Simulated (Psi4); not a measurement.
**Energy and gradient calculation of C$_{2}$H$_{3}$P (charge −1)**

C$_{2}$H$_{3}$P (1-phosphapropyne), charge −1, multiplicity 2, computed with M06-2X/def2-SVPD, UKS (Psi4 1.11).

The geometry is that of the parent species in another charge or spin state. The geometry comes from this level: GFN2-xTB.

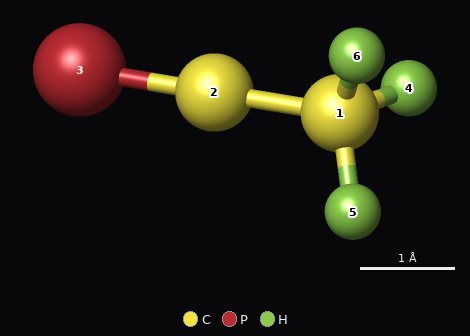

Figure 1. The structure (ball-and-stick view, seen at a tilt; atoms are numbered from 1 in the order of the input). Bond lengths as drawn: C–C 1.44 Å, C–H 1.09 Å and C–P 1.55 Å.

Input file (c2h3p.json):
```
{
 "schema_name": "qcschema_input",
 "schema_version": 1,
 "molecule": {
  "schema_name": "qcschema_molecule",
  "schema_version": 2,
  "symbols": ["C", "C", "P", "H", "H", "H"],
  "geometry": [-0.5802782, 0.71511016, -0.47804402, 0.9473764, -1.15564311, 0.77873724, 2.58272649, -3.18040907, 2.12890876, -2.10866979, -0.19420715, -1.5249145, 0.56534936, 1.80480183, -1.80315777, -1.40648536, 2.01032845, 0.89845139],
  "molecular_charge": -1,
  "molecular_multiplicity": 2,
  "fix_symmetry": "c1",
  "fix_com": true,
  "fix_orientation": true
 },
 "driver": "gradient",
 "model": {
  "method": "m06-2x",
  "basis": "def2-SVPD"
 },
 "keywords": {
  "reference": "uks",
  "puream": true,
  "e_convergence": 1e-09,
  "d_convergence": 1e-08,
  "scf_type": "pk",
  "dft_radial_points": 99,
  "dft_spherical_points": 590,
  "maxiter": 200
 }
}
```

Hardware: 1 thread of Intel Xeon @ 2.50GHz (Skylake/Cascade Lake), 16 GiB of memory available, shared host.

Command:
```bash
psi4 --qcschema c2h3p.json -n 1 --memory 1600MB
```

Output:
```
Psi4 1.11 release

gradient() will perform analytic gradient computation.

   => Loading Basis Set <=

    Name: DEF2-SVPD
    Role: ORBITAL
    Keyword: BASIS

         ---------------------------------------------------------
                                   SCF
                              UKS Reference
                        1 Threads,   1525 MiB Core
         ---------------------------------------------------------

  ==> Geometry <==

    Molecular point group: c1
    Full point group: C1

    Geometry (in Bohr), charge = -1, multiplicity = 2:

       Center              X                  Y                   Z               Mass
    ------------   -----------------  -----------------  -----------------  -----------------
         C           -0.580278200000     0.715110160000    -0.478044020000    12.000000000000
         C            0.947376400000    -1.155643110000     0.778737240000    12.000000000000
         P            2.582726490000    -3.180409070000     2.128908760000    30.973761998420
         H           -2.108669790000    -0.194207150000    -1.524914500000     1.007825032230
         H            0.565349360000     1.804801830000    -1.803157770000     1.007825032230
         H           -1.406485360000     2.010328450000     0.898451390000     1.007825032230

  Running in c1 symmetry.

  Rotational constants: A =      5.32052  B =      0.08335  C =      0.08335 [cm^-1]
  Rotational constants: A = 159505.17450  B =   2498.77722  C =   2498.76851 [MHz]
  Nuclear repulsion =   80.771875290038352

  Charge       = -1
  Multiplicity = 2
  Electrons    = 31
  Nalpha       = 16
  Nbeta        = 15

  ==> Algorithm <==

  SCF Algorithm Type is PK.
  DIIS enabled.
  MOM disabled.
  Fractional occupation disabled.
  Guess Type is SAD.
  Energy threshold   = 1.00e-09
  Density threshold  = 1.00e-08
  Integral threshold = 1.00e-12

  ==> Primary Basis <==

  Basis Set: DEF2-SVPD
    Blend: DEF2-SVPD
    Number of shells: 38
    Number of basis functions: 88
    Number of Cartesian functions: 94
    Spherical Harmonics?: true
    Max angular momentum: 2

  ==> DFT Potential <==

   => LibXC <=

    Version 7.1.2

   => Composite Functional: M06-2X <=

    Deriv               =              1
    GGA                 =           TRUE
    Meta                =           TRUE

    Exchange Hybrid     =           TRUE
    MP2 Hybrid          =          FALSE

   => Exchange Functionals <=

    1.0000   XC_HYB_MGGA_X_M06_2X

   => Exact (HF) Exchange <=

    0.5400               HF

   => Correlation Functionals <=

    1.0000   XC_MGGA_C_M06_2X

   => LibXC Density Thresholds  <==

    XC_MGGA_C_M06_2X:  1.00E-12
    XC_HYB_MGGA_X_M06_2X:  1.00E-15

   => Molecular Quadrature <=

    Radial Scheme          =       TREUTLER
    Pruning Scheme         =           NONE
    Nuclear Scheme         =       TREUTLER

    Blocking Scheme        =         OCTREE
    BS radius alpha        =              1
    Pruning alpha          =              1
    Radial Points          =             99
    Spherical Points       =            590
    Total Points           =         334460
    Total Blocks           =           2426
    Max Points             =            256
    Max Functions          =             87
    Weights Tolerance      =       1.00E-15

  ==> Integral Setup <==

  Using in-core PK algorithm.
   Calculation information:
      Number of atoms:                   6
      Number of AO shells:              38
      Number of primitives:             66
      Number of atomic orbitals:        94
      Number of basis functions:        88

      Integral cutoff                 1.00e-12
      Number of threads:                 1

  Performing in-core PK
  Using 15338972 doubles for integral storage.
  We computed 268428 shell quartets total.
  Whereas there are 274911 unique shell quartets.

  ==> DiskJK: Disk-Based J/K Matrices <==

    J tasked:                  Yes
    K tasked:                  Yes
    wK tasked:                  No
    Memory [MiB]:              457
    Schwarz Cutoff:          1E-12

  Cached 33.3% of DFT collocation blocks in 0.645 [GiB].

  Minimum eigenvalue in the overlap matrix is 2.0249148151E-04.
  Reciprocal condition number of the overlap matrix is 2.4965346656E-05.
    Using symmetric orthogonalization.

  ==> Pre-Iterations <==

  SCF Guess: Superposition of Atomic Densities via on-the-fly atomic UHF (no occupation information).

   -------------------------
    Irrep   Nso     Nmo
   -------------------------
     A         88      88
   -------------------------
    Total      88      88
   -------------------------

  ==> Iterations <==

                        Total Energy        Delta E     RMS |[F,P]|

   @UKS iter SAD:  -418.58002800310845   -4.18580e+02   0.00000e+00
   @UKS iter   1:  -418.72120581054685   -1.41178e-01   8.45041e-03 ADIIS/DIIS
   @UKS iter   2:  -418.12755147230820    5.93654e-01   1.29018e-02 ADIIS/DIIS
   @UKS iter   3:  -419.02985369279509   -9.02302e-01   2.29862e-03 ADIIS/DIIS
   @UKS iter   4:  -419.05115040094955   -2.12967e-02   7.56864e-04 ADIIS/DIIS
   @UKS iter   5:  -419.05382519024016   -2.67479e-03   9.82214e-05 DIIS
   @UKS iter   6:  -419.05390500627396   -7.98160e-05   3.72533e-05 DIIS
   @UKS iter   7:  -419.05392528628181   -2.02800e-05   1.93218e-05 DIIS
   @UKS iter   8:  -419.05393295633428   -7.67005e-06   1.05763e-05 DIIS
   @UKS iter   9:  -419.05393725083968   -4.29451e-06   4.55537e-06 DIIS
   @UKS iter  10:  -419.05393842820610   -1.17737e-06   1.38503e-06 DIIS
   @UKS iter  11:  -419.05393852997804   -1.01772e-07   4.92606e-07 DIIS
   @UKS iter  12:  -419.05393854804265   -1.80646e-08   2.73120e-07 DIIS
   @UKS iter  13:  -419.05393855720536   -9.16270e-09   1.83118e-07 DIIS
   @UKS iter  14:  -419.05393856207411   -4.86875e-09   1.42904e-07 DIIS
   @UKS iter  15:  -419.05393856680712   -4.73301e-09   8.12034e-08 DIIS
   @UKS iter  16:  -419.05393856836855   -1.56143e-09   6.27002e-08 DIIS
   @UKS iter  17:  -419.05393856885547   -4.86921e-10   6.10227e-08 DIIS
   @UKS iter  18:  -419.05393856925014   -3.94664e-10   6.07662e-08 DIIS
   @UKS iter  19:  -419.05393856971324   -4.63103e-10   6.06812e-08 DIIS
   @UKS iter  20:  -419.05393857060039   -8.87155e-10   6.05909e-08 DIIS
   @UKS iter  21:  -419.05393857336139   -2.76100e-09   6.03561e-08 DIIS
   @UKS iter  22:  -419.05393858982444   -1.64630e-08   5.88907e-08 DIIS
   @UKS iter  23:  -419.05393866535235   -7.55279e-08   7.67652e-08 DIIS
   @UKS iter  24:  -419.05393866717793   -1.82558e-09   8.18027e-08 DIIS
   @UKS iter  25:  -419.05393873382167   -6.66437e-08   1.53449e-07 DIIS
   @UKS iter  26:  -419.05393873319434    6.27324e-10   1.53223e-07 DIIS
   @UKS iter  27:  -419.05393874329195   -1.00976e-08   1.75655e-07 DIIS
   @UKS iter  28:  -419.05393876178641   -1.84945e-08   3.05230e-07 DIIS
   @UKS iter  29:  -419.05393884332148   -8.15351e-08   8.07855e-07 DIIS
   @UKS iter  30:  -419.05393884197963    1.34185e-09   5.81442e-07 DIIS
   @UKS iter  31:  -419.05393886105145   -1.90718e-08   7.80200e-07 DIIS
   @UKS iter  32:  -419.05393886533335   -4.28190e-09   4.78752e-07 DIIS
   @UKS iter  33:  -419.05393886952720   -4.19385e-09   2.51253e-07 DIIS
   @UKS iter  34:  -419.05393887070807   -1.18087e-09   1.59913e-07 DIIS
   @UKS iter  35:  -419.05393887092742   -2.19359e-10   4.21697e-08 DIIS
   @UKS iter  36:  -419.05393887099774   -7.03153e-11   8.20173e-09 DIIS
  Energy and wave function converged.

  ==> Post-Iterations <==

   Electrons on quadrature grid:
      Nalpha   =   15.9999999381 ; deviation = -6.192e-08
      Nbeta    =   14.9999999452 ; deviation = -5.480e-08
      Ntotal   =   30.9999998833 ; deviation = -1.167e-07

   @Spin Contamination Metric:   5.328465626E-03
   @S^2 Expected:                7.500000000E-01
   @S^2 Observed:                7.553284656E-01
   @S   Expected:                5.000000000E-01
   @S   Observed:                5.000000000E-01

    Orbital Energies [Eh]
    ---------------------

    Alpha Occupied:

       1A    -77.755792     2A    -10.380051     3A    -10.303885
       4A     -6.574520     5A     -4.692415     6A     -4.692198
       7A     -4.691405     8A     -0.653340     9A     -0.506536
      10A     -0.332518    11A     -0.311431    12A     -0.311063
      13A     -0.158505    14A     -0.091221    15A     -0.076262
      16A      0.092908

    Alpha Virtual:

      17A      0.189107    18A      0.223065    19A      0.242915
      20A      0.291128    21A      0.294572    22A      0.297292
      23A      0.327096    24A      0.329910    25A      0.352310
      26A      0.397665    27A      0.398127    28A      0.426521
      29A      0.430382    30A      0.432252    31A      0.448150
      32A      0.455063    33A      0.462796    34A      0.512310
      35A      0.524774    36A      0.530259    37A      0.533623
      38A      0.551362    39A      0.564649    40A      0.564826
      41A      0.585312    42A      0.622118    43A      0.630260
      44A      0.633212    45A      0.669515    46A      0.671830
      47A      0.692417    48A      0.707054    49A      0.710520
      50A      0.875093    51A      0.987262    52A      0.988315
      53A      1.027387    54A      1.031274    55A      1.048437
      56A      1.088377    57A      1.090576    58A      1.169414
      59A      1.193570    60A      1.193629    61A      1.218593
      62A      1.246654    63A      1.250449    64A      1.254519
      65A      1.310080    66A      1.313940    67A      1.336955
      68A      1.507980    69A      1.638705    70A      1.764345
      71A      1.764756    72A      1.879141    73A      2.004691
      74A      2.008206    75A      2.103866    76A      2.115541
      77A      2.189312    78A      2.190715    79A      2.288433
      80A      2.484844    81A      2.486767    82A      2.491435
      83A      2.857222    84A      2.857504    85A      2.895710
      86A      3.230338    87A      3.232378    88A      3.254997

    Beta Occupied:

       1A    -77.753684     2A    -10.380612     3A    -10.299594
       4A     -6.573794     5A     -4.691958     6A     -4.690953
       7A     -4.685565     8A     -0.646697     9A     -0.493820
      10A     -0.320653    11A     -0.308494    12A     -0.301944
      13A     -0.138692    14A     -0.066577    15A     -0.051016

    Beta Virtual:

      16A      0.180763    17A      0.232539    18A      0.235990
      19A      0.244953    20A      0.276457    21A      0.284285
      22A      0.286268    23A      0.320264    24A      0.320785
      25A      0.345123    26A      0.395156    27A      0.395304
      28A      0.420752    29A      0.422837    30A      0.423858
      31A      0.447054    32A      0.449392    33A      0.463210
      34A      0.505605    35A      0.512625    36A      0.527887
      37A      0.529711    38A      0.547899    39A      0.558638
      40A      0.559487    41A      0.581771    42A      0.612975
      43A      0.625123    44A      0.627220    45A      0.660915
      46A      0.661886    47A      0.693165    48A      0.705793
      49A      0.709453    50A      0.880265    51A      0.986349
      52A      0.994784    53A      1.038962    54A      1.043153
      55A      1.048755    56A      1.093629    57A      1.098484
      58A      1.169319    59A      1.195575    60A      1.202742
      61A      1.216314    62A      1.254633    63A      1.263193
      64A      1.267005    65A      1.317670    66A      1.328988
      67A      1.336841    68A      1.514497    69A      1.645614
      70A      1.764593    71A      1.765904    72A      1.877426
      73A      2.010686    74A      2.018665    75A      2.127924
      76A      2.129471    77A      2.196229    78A      2.199017
      79A      2.289384    80A      2.491429    81A      2.492626
      82A      2.496112    83A      2.861555    84A      2.867271
      85A      2.900533    86A      3.232403    87A      3.235855
      88A      3.281863

    Final Occupation by Irrep:
              A
    DOCC [    15 ]
    SOCC [     1 ]
    NA   [    16 ]
    NB   [    15 ]

  @UKS Final Energy:  -419.05393887099774

   => Energetics <=

    Nuclear Repulsion Energy =             80.7718752900383521
    One-Electron Energy =                -743.0941265526200823
    Two-Electron Energy =                 260.1273855803429456
    DFT Exchange-Correlation Energy =     -16.8590731887589378
    Empirical Dispersion Energy =           0.0000000000000000
    VV10 Nonlocal Energy =                  0.0000000000000000
    Total Energy =                       -419.0539388709977402

  UHF NO Occupations:
  HONO-2 :   14  A 1.9995116
  HONO-1 :   15  A 1.9984256
  HONO-0 :   16  A 1.0000000
  LUNO+0 :   17  A 0.0015744
  LUNO+1 :   18  A 0.0004884
  LUNO+2 :   19  A 0.0003133
  LUNO+3 :   20  A 0.0001336

Computation Completed

Properties will be evaluated at   0.000000,   0.000000,   0.000000 [a0]

Properties computed using the SCF density matrix

 Multipole Moments:

 ------------------------------------------------------------------------------------
     Multipole            Electronic (a.u.)      Nuclear  (a.u.)        Total (a.u.)
 ------------------------------------------------------------------------------------

 L = 1.  Multiply by 2.5417464519 to convert [e a0] to [Debye]
 Dipole X            :        -40.0267554           37.9936808           -2.0330746
 Dipole Y            :         49.2375024          -46.7284106            2.5090917
 Dipole Z            :        -33.0397660           31.3081698           -1.7315962
 Magnitude           :                                                    3.6643361

 ------------------------------------------------------------------------------------

	total time  =        153 seconds =       2.55 minutes

         ------------------------------------------------------------
                                   SCF GRAD
         ------------------------------------------------------------

  ==> Geometry <==

    Molecular point group: c1
    Full point group: C1

    Geometry (in Bohr), charge = -1, multiplicity = 2:

       Center              X                  Y                   Z               Mass
    ------------   -----------------  -----------------  -----------------  -----------------
         C           -0.580278200000     0.715110160000    -0.478044020000    12.000000000000
         C            0.947376400000    -1.155643110000     0.778737240000    12.000000000000
         P            2.582726490000    -3.180409070000     2.128908760000    30.973761998420
         H           -2.108669790000    -0.194207150000    -1.524914500000     1.007825032230
         H            0.565349360000     1.804801830000    -1.803157770000     1.007825032230
         H           -1.406485360000     2.010328450000     0.898451390000     1.007825032230

  Nuclear repulsion =   80.771875290038352

  ==> Basis Set <==

  Basis Set: DEF2-SVPD
    Blend: DEF2-SVPD
    Number of shells: 38
    Number of basis functions: 88
    Number of Cartesian functions: 94
    Spherical Harmonics?: true
    Max angular momentum: 2

  ==> DirectJKGrad: Integral-Direct SCF Gradients <==

    Gradient:                    1
    J tasked:                  Yes
    K tasked:                  Yes
    wK tasked:                  No
    Integrals threads:           1
    Schwarz Cutoff:          1E-12

  ==> DFT Potential <==

   => LibXC <=

    Version 7.1.2

   => Composite Functional: M06-2X <=

    Deriv               =              1
    GGA                 =           TRUE
    Meta                =           TRUE

    Exchange Hybrid     =           TRUE
    MP2 Hybrid          =          FALSE

   => Exchange Functionals <=

    1.0000   XC_HYB_MGGA_X_M06_2X

   => Exact (HF) Exchange <=

    0.5400               HF

   => Correlation Functionals <=

    1.0000   XC_MGGA_C_M06_2X

   => LibXC Density Thresholds  <==

    XC_MGGA_C_M06_2X:  1.00E-12
    XC_HYB_MGGA_X_M06_2X:  1.00E-15

   => Molecular Quadrature <=

    Radial Scheme          =       TREUTLER
    Pruning Scheme         =           NONE
    Nuclear Scheme         =       TREUTLER

    Blocking Scheme        =         OCTREE
    BS radius alpha        =              1
    Pruning alpha          =              1
    Radial Points          =             99
    Spherical Points       =            590
    Total Points           =         334460
    Total Blocks           =           2426
    Max Points             =            256
    Max Functions          =             87
    Weights Tolerance      =       1.00E-15

  -Total Gradient:
     Atom            X                  Y                   Z
    ------   -----------------  -----------------  -----------------
       1       -0.006910033402     0.009188300664    -0.008705640344
       2        0.019129236284    -0.025004151810     0.023639565855
       3       -0.033041503232     0.040978488949    -0.027875374177
       4        0.009620134395    -0.001036149924     0.007779353579
       5       -0.001083802384    -0.007105348008     0.007293891348
       6        0.012286052067    -0.017014346101    -0.002134223174

	total time  =          9 seconds =       0.15 minutes

    Psi4 run time: 0:02:42.86
```

File result.json:
```
{
 "driver": "gradient",
 "model": {
  "method": "m06-2x",
  "basis": "def2-SVPD"
 },
 "success": true,
 "return_result": [-0.006910033401683197, 0.009188300663842644, -0.008705640343539163, 0.019129236283781843, -0.025004151810392727, 0.023639565854976, -0.03304150323192509, 0.040978488948825914, -0.02787537417731821, 0.009620134395020227, -0.001036149924484961, 0.0077793535790483676, -0.0010838023839336575, -0.007105348008452084, 0.007293891348028866, 0.012286052066597906, -0.01701434610056675, -0.0021342231744828216],
 "properties": {
  "calcinfo_nbasis": 88,
  "calcinfo_nmo": 88,
  "calcinfo_nalpha": 16,
  "calcinfo_nbeta": 15,
  "calcinfo_natom": 6,
  "nuclear_repulsion_energy": 80.77187529003835,
  "return_energy": -419.05393887099774,
  "return_gradient": [-0.006910033401683197, 0.009188300663842644, -0.008705640343539163, 0.019129236283781843, -0.025004151810392727, 0.023639565854976, -0.03304150323192509, 0.040978488948825914, -0.02787537417731821, 0.009620134395020227, -0.001036149924484961, 0.0077793535790483676, -0.0010838023839336575, -0.007105348008452084, 0.007293891348028866, 0.012286052066597906, -0.01701434610056675, -0.0021342231744828216],
  "scf_one_electron_energy": -743.0941265526201,
  "scf_two_electron_energy": 260.12738558034295,
  "scf_xc_energy": -16.859073188758938,
  "scf_dipole_moment": [-2.033074632413445, 2.5090917372848764, -1.7315961610574746],
  "scf_total_energy": -419.05393887099774,
  "scf_total_gradient": [-0.006910033401683197, 0.009188300663842644, -0.008705640343539163, 0.019129236283781843, -0.025004151810392727, 0.023639565854976, -0.03304150323192509, 0.040978488948825914, -0.02787537417731821, 0.009620134395020227, -0.001036149924484961, 0.0077793535790483676, -0.0010838023839336575, -0.007105348008452084, 0.007293891348028866, 0.012286052066597906, -0.01701434610056675, -0.0021342231744828216],
  "scf_iterations": 36
 }
}
```

Summary:

- outcome: converged
- total energy: −419.053939 hartree
- basis functions: 88
- largest force: 3.063 eV/Å
- ⟨S²⟩: 0.755
- wall time: 2.7 min
- peak memory: 1 GiB

Remarks:

The record of the run, not the program, notes: unbound anion.
